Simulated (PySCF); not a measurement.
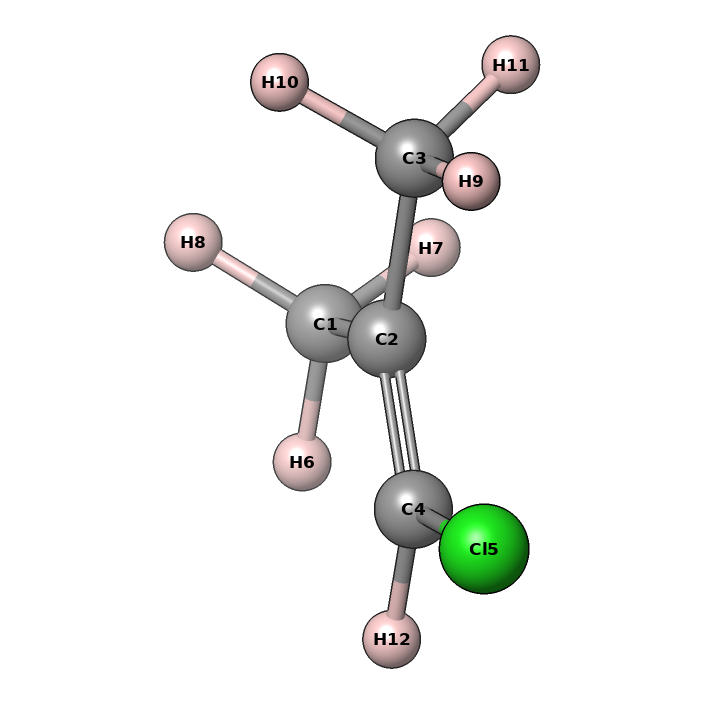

C1 lies behind C2. The molecule seen a little off the C2–C1 bond, C2 in front. Distant atoms are faded towards the background colour. The geometry was computed by an optimisation with PBE0-D3(BJ)/def2-SVP. No frequency run is at hand to confirm it as a minimum.

What is the torsion angle C3–C2–C1–H6? The sign is positive where the front bond must turn clockwise to cover the back bond.

−178°, antiperiplanar (anti).

Cost: the PBE0-D3(BJ)/def2-SVP geometry optimisation behind this (12 atoms in its input) took 36 s of wall time on one thread of Arm Neoverse V1, with a peak memory of 0.45 GiB. The host was shared with other jobs.
